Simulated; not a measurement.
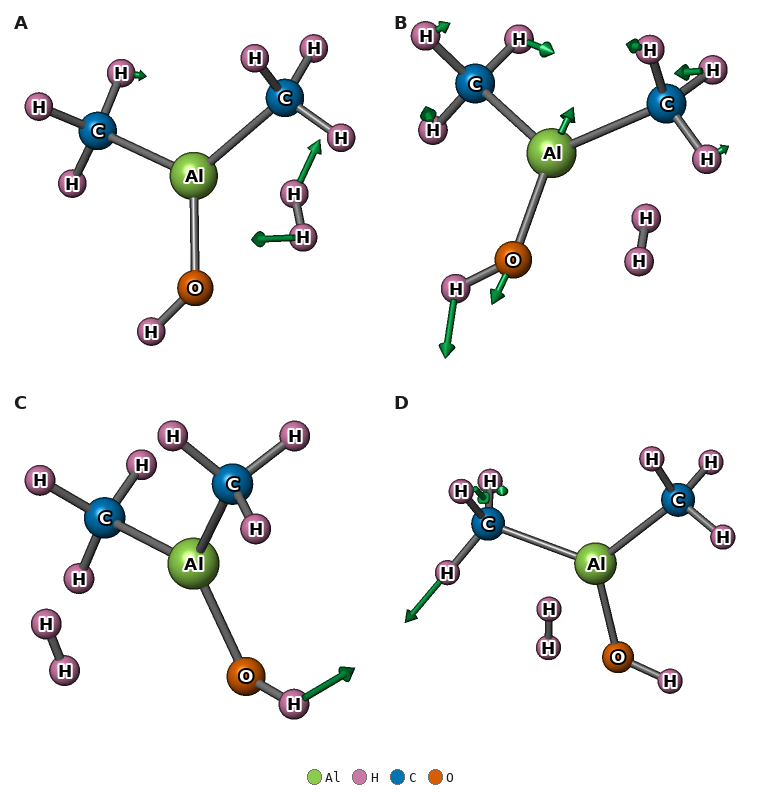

4 normal modes of one molecule or complex, as arrows. Harmonic vibrations computed with RKS PBE0-D4/def2-TZVP at a stationary point of the same level.

> Match the panels to the wavenumbers 178 cm⁻¹, 378 cm⁻¹, 861 cm⁻¹, 3131 cm⁻¹.

A: 178 cm⁻¹
B: 861 cm⁻¹
C: 378 cm⁻¹
D: 3131 cm⁻¹, out-of-phase stretching of 2 C–H bonds

The PBE0-D4/def2-TZVP vibrational analysis behind this (13 atoms in its input) took 2.2 min on 4 threads of Arm Neoverse V1. The host was shared, so the time is rough. The program was a development build.
